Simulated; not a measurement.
# Layer-resolved density of states of Se/W(100)

The density of states of Se/W(100), projected onto the atoms of each layer (r²SCAN, 5 × 5 k-points in the plane). Symbols along the top name the layers, the dashed line is the Fermi level. The brightest or darkest 1 % of values share one colour.

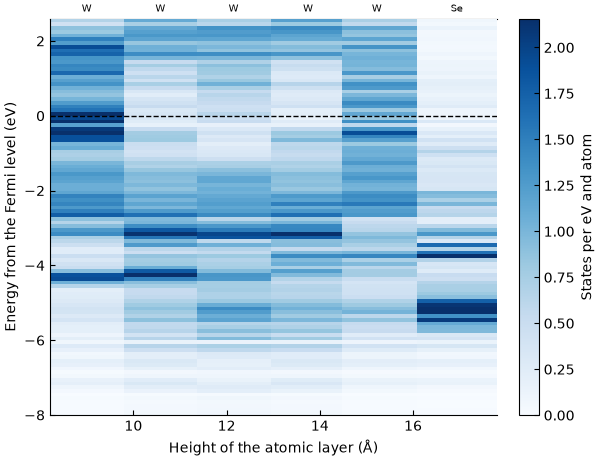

The filled Se states in this window gather around −5.3 eV: 40 % of them lie within 0.75 eV of it. Within 1 eV of the Fermi level the W layer at 9.0 Å has the most states, 1.52 per eV and atom, and the Se layer at 16.9 Å (one atom a cell, where full layers have four) the fewest, 0.24. There is one Se atom to 39.9 Å² of surface. Se sits on the upper face alone, in hollows; whether it would rather sit elsewhere isn't told here. The lower face is bare. Only some of the empty bands were computed, so the map stops below the last of them and may lack states near its top. Spin–orbit coupling is left out.

The run (relaxation of atoms and DOS, r2SCAN, W20Se, 21 atoms, k-mesh 5×5×1, cutoff 500 eV) took 11 min on 4 threads of Arm Neoverse V2, shared host.
